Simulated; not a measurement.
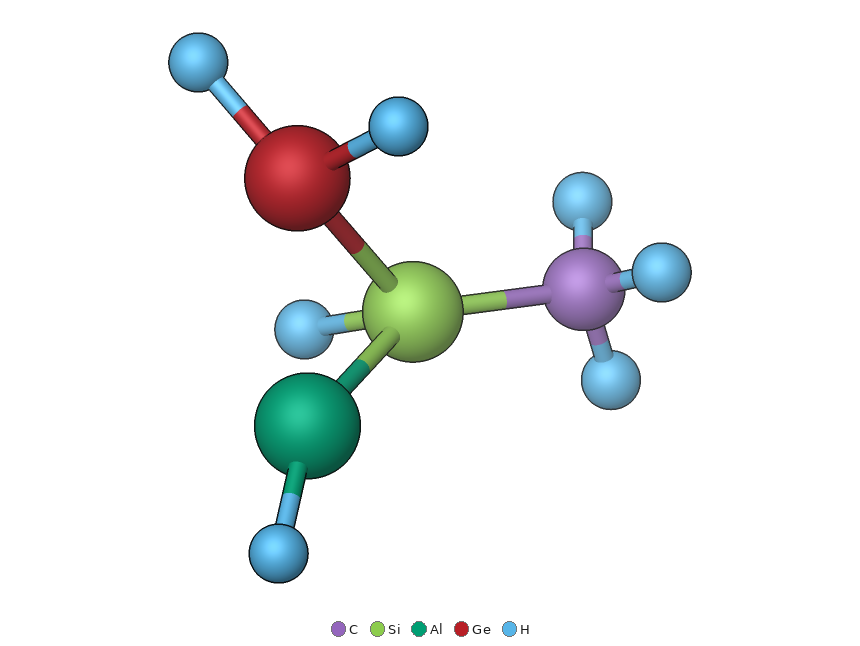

The geometry was computed by an optimisation with PBE-D4/def2-SVP. No frequency run is at hand to confirm it as a minimum. Method: RKS PBE-D4/def2-SVP.

Estimate the dipole moment.

1.16 D.

What is the dispersion correction?

−23.9 kJ/mol.

Cost: the run behind this (11 atoms in its input) took 19 s (wall time) on 4 threads of Arm Neoverse V1. The host was shared with other jobs. The program was a development build.
